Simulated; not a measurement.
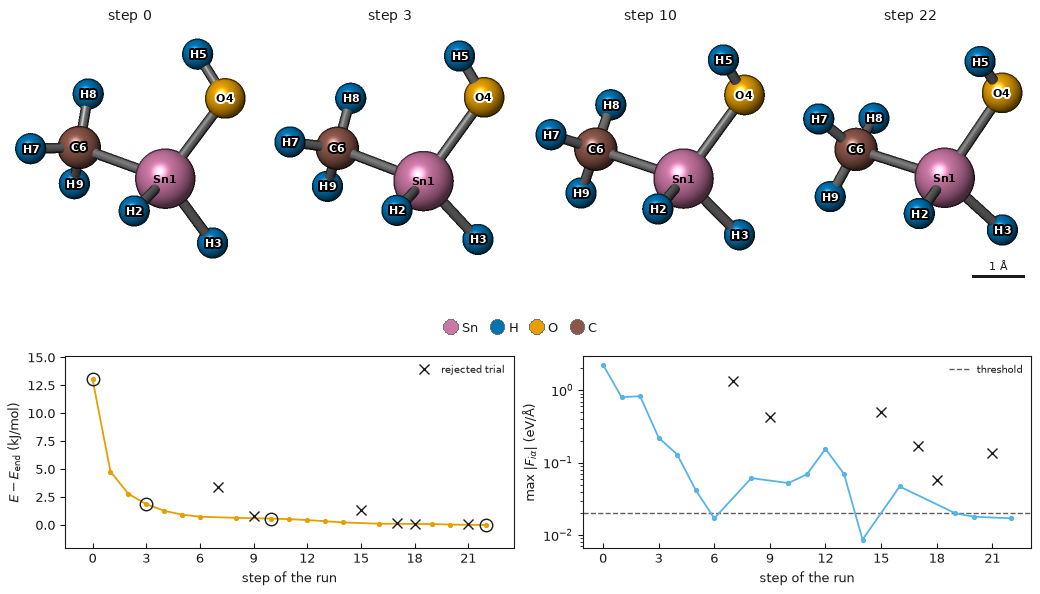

Frames of a relaxation of CH6OSn, marked on the history of the run. The picture is a ball-and-stick view, seen at a tilt.

The run prepares the start of a later molecular dynamics calculation, from a guessed geometry.

Level of theory: RKS B3LYP-D4/def2-SVP. Set-up: no spin polarisation; force threshold 0.02 eV/Å; at most 40 steps.

Q: Describe the path.

A: H8 moves most after the best rigid fit: 0.73 Å. By element the largest moves are H 0.73 Å, O 0.14 Å, C 0.11 Å, Sn 0.09 Å. Some distances before and after: Sn1–O4 1.959 → 2.006 Å, O4–H5 1.010 → 0.967 Å, Sn1–H3 1.740 → 1.717 Å, Sn1–C6 2.148 → 2.165 Å. Bond angles that change, for instance: H3–Sn1–O4 109.5° → 102.1°, Sn1–O4–H5 109.5° → 112.6°, H2–Sn1–H3 109.4° → 112.1°. Among other motions, groups turn about Sn1–O4 by about 50°, Sn1–C6 by about 40°. Over 16 accepted moves (22 points after the start) the energy falls by 13.0 kJ/mol. The largest force component goes from 2.2 to 0.017 eV/Å. The line search rejected the trial steps at points 7, 9, 15, 17, 18, 21 of the run, counted from 0. The forces were under the threshold at step 6 (counted from 0), but the run went on from there. The run took 28 s on 2 threads of Intel(R) Xeon(R) 6975P-C (Granite Rapids), with other jobs on the host, peak memory 0.19 GiB. From step 0 to 3: H5 moves most (0.26 Å), energy −11.2 kJ/mol. From step 3 to 10: H5 moves most (0.29 Å), energy −1.30 kJ/mol. From step 10 to 22: H8 moves most (0.35 Å), energy −0.57 kJ/mol.

```tsv
step	E − E(0), kJ/mol	largest force component, eV/Å	note
0	0.00	2.2472	
1	-8.25	0.8044	
2	-10.24	0.8286	
3	-11.17	0.2216	
4	-11.76	0.1298	
5	-12.11	0.0420	
6	-12.30	0.0171	
7	-9.64	1.3301	rejected
8	-12.39	0.0614	
9	-12.24	0.4296	rejected
10	-12.47	0.0524	
11	-12.51	0.0694	
12	-12.59	0.1553	
13	-12.70	0.0698	
14	-12.81	0.0087	
15	-11.68	0.5085	rejected
16	-12.92	0.0470	
17	-12.86	0.1713	rejected
18	-12.91	0.0586	rejected
19	-12.95	0.0201	
20	-13.00	0.0180	
21	-12.97	0.1353	rejected
22	-13.04	0.0171
```
